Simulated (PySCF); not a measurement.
# Run report: C5H5 (charge −1), spin–spin coupling calculation

C5H5, charge −1, SMILES c1cc[cH-]c1, computed with KT3/def2-SVPD indirect spin-spin coupling, non-relativistic, gas phase (PySCF 2.14.0).

The geometry comes from this level: GFN2-xTB. Figures and captions count atoms from 1; the log counts them from 0 in places.

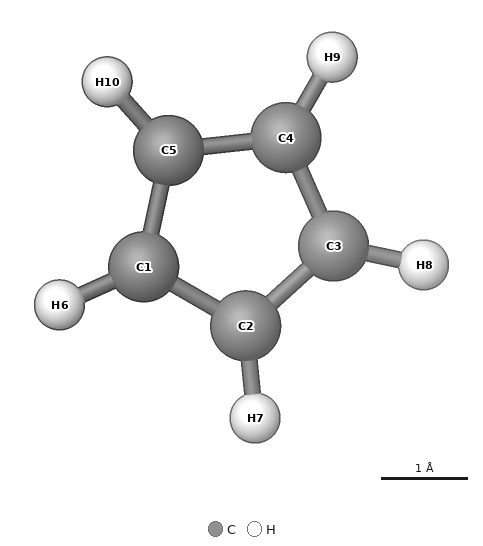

*The structure (ball-and-stick view, seen on its broad side; atoms are numbered from 1 in the order of the input).*

The input:
```
{"job": {"kind": "j", "xc": "KT3", "basis": "def2-SVPD"}, "charge": -1, "multiplicity": 1}
C      0.410507    -1.107854     0.094074
C     -0.925601    -0.737687    -0.047653
C     -0.981329     0.652433    -0.126645
C      0.320212     1.141684    -0.033934
C      1.180545     0.053771     0.102615
H      0.786172    -2.124339     0.182754
H     -1.775071    -1.414717    -0.089932
H     -1.882055     1.250254    -0.240217
H      0.613079     2.188254    -0.063924
H      2.262422     0.102855     0.200335
```

The first line tells a small driver script what to run in PySCF; the rest is the geometry in Å.

Hardware: 1 CPU thread, shared host.

Run as:
```bash
OMP_NUM_THREADS=1 python <driver script> task.json out
```

Output:
```
coarse grid: 8536 points
cycle   1  E = -196.4202230599  dE =  7.285e-01  |g| = 7.385e-01  |ddm| = 6.836e+00
cycle   2  E = -195.8124311851  dE =  6.078e-01  |g| = 1.642e+00  |ddm| = 4.865e+00
cycle   3  E = -196.5990272412  dE = -7.866e-01  |g| = 4.364e-02  |ddm| = 3.624e+00
cycle   4  E = -196.5995051854  dE = -4.779e-04  |g| = 1.603e-02  |ddm| = 3.577e-01
cycle   5  E = -196.5995675264  dE = -6.234e-05  |g| = 1.798e-03  |ddm| = 9.591e-02
cycle   6  E = -196.5995672858  dE =  2.405e-07  |g| = 2.140e-03  |ddm| = 9.518e-03
final grid: 82904 points
cycle   7  E = -196.5939778023  dE = -5.158e-05  |g| = 6.711e-03  |ddm| = 3.036e-01
cycle   8  E = -196.5939343947  dE =  4.341e-05  |g| = 1.383e-02  |ddm| = 4.781e-02
cycle   9  E = -196.5939903392  dE = -5.594e-05  |g| = 1.481e-03  |ddm| = 3.416e-02
cycle  10  E = -196.5939909324  dE = -5.932e-07  |g| = 4.984e-04  |ddm| = 4.448e-03
cycle  11  E = -196.5939910012  dE = -6.874e-08  |g| = 3.913e-05  |ddm| = 1.406e-03
cycle  12  E = -196.5939910017  dE = -5.393e-10  |g| = 2.201e-06  |ddm| = 1.325e-04
```

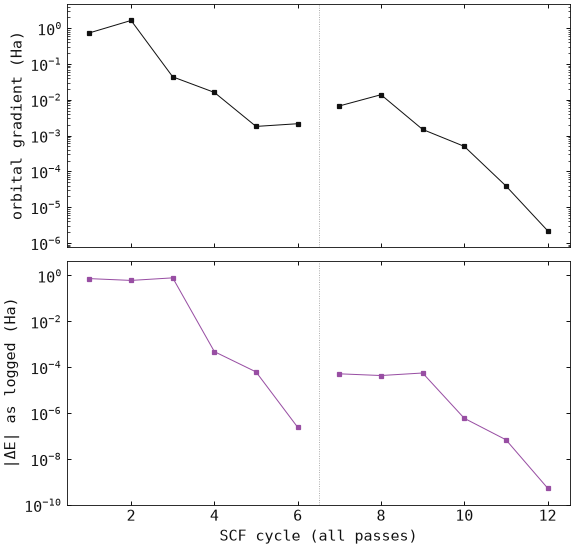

*Convergence of the self-consistent field: orbital gradient and size of the energy change against the SCF cycle. The dotted line marks the change from a coarse to the final integration grid.*

The first 6 cycles use a coarse grid, the final grid takes over at cycle 7, and the field converges after 12 cycles in all.

```
converged SCF energy = -196.5939910017

Indirect spin-spin couplings (Hz)
  i      j    bonds     total        FC       PSO       DSO        SD
  0 C    1 C    1    131.481   135.727    -4.475     0.228         -
  0 C    2 C    2      7.920     7.833     0.100    -0.014         -
  0 C    3 C    2      7.936     7.849     0.101    -0.014         -
  0 C    4 C    1    131.494   135.741    -4.475     0.228         -
  0 C    5 H    1    193.230   190.971     1.311     0.948         -
  0 C    6 H    2      3.971     4.992    -0.594    -0.427         -
  0 C    7 H    3     10.568    10.896     0.267    -0.595         -
  0 C    8 H    3     10.569    10.897     0.266    -0.595         -
  0 C    9 H    2      3.983     5.003    -0.593    -0.427         -
  1 C    2 C    1    131.531   135.778    -4.475     0.228         -
  1 C    3 C    2      7.906     7.819     0.101    -0.014         -
  1 C    4 C    2      7.925     7.839     0.101    -0.014         -
  1 C    5 H    2      3.975     4.996    -0.593    -0.427         -
  1 C    6 H    1    193.227   190.968     1.310     0.949         -
  1 C    7 H    2      3.970     4.991    -0.594    -0.428         -
  1 C    8 H    3     10.568    10.896     0.266    -0.595         -
  1 C    9 H    3     10.569    10.898     0.266    -0.594         -
  2 C    3 C    1    131.513   135.760    -4.475     0.228         -
  2 C    4 C    2      7.923     7.836     0.100    -0.014         -
  2 C    5 H    3     10.566    10.894     0.266    -0.595         -
  2 C    6 H    2      3.974     4.995    -0.593    -0.428         -
  2 C    7 H    1    193.217   190.958     1.310     0.949         -
  2 C    8 H    2      3.976     4.997    -0.593    -0.427         -
  2 C    9 H    3     10.568    10.896     0.266    -0.594         -
  3 C    4 C    1    131.490   135.736    -4.475     0.228         -
  3 C    5 H    3     10.571    10.899     0.266    -0.594         -
  3 C    6 H    3     10.567    10.895     0.266    -0.595         -
  3 C    7 H    2      3.975     4.996    -0.593    -0.428         -
  3 C    8 H    1    193.232   190.973     1.310     0.948         -
  3 C    9 H    2      3.975     4.996    -0.593    -0.427         -
  4 C    5 H    2      3.976     4.997    -0.593    -0.427         -
  4 C    6 H    3     10.566    10.894     0.267    -0.595         -
  4 C    7 H    3     10.566    10.894     0.267    -0.595         -
  4 C    8 H    2      3.976     4.997    -0.593    -0.427         -
  4 C    9 H    1    193.218   190.959     1.311     0.948         -
  5 H    6 H    3      3.182     3.607     0.553    -0.978         -
  5 H    7 H    4      1.225     1.931     1.463    -2.169         -
  5 H    8 H    4      1.227     1.933     1.462    -2.169         -
  5 H    9 H    3      3.183     3.608     0.553    -0.978         -
  6 H    7 H    3      3.185     3.610     0.553    -0.978         -
  6 H    8 H    4      1.224     1.930     1.463    -2.169         -
  6 H    9 H    4      1.226     1.932     1.463    -2.169         -
  7 H    8 H    3      3.187     3.612     0.553    -0.978         -
  7 H    9 H    4      1.225     1.931     1.463    -2.169         -
  8 H    9 H    3      3.181     3.606     0.553    -0.978         -
```

Summary:

- outcome: converged
- total energy: −196.593991 hartree
- HOMO: 1.09 eV
- LUMO: 4.81 eV
- wall time: 14 s
- peak memory: 0.48 GiB

Remarks:

Settings chosen away from the usual ones: KT3/def2-SVPD. The highest filled orbital lies above zero: either the extra electron isn't bound at this level, or the self-interaction error of the functional lifts the level.

Hardware used: one thread of Arm Neoverse N1. The machine was shared with other jobs.
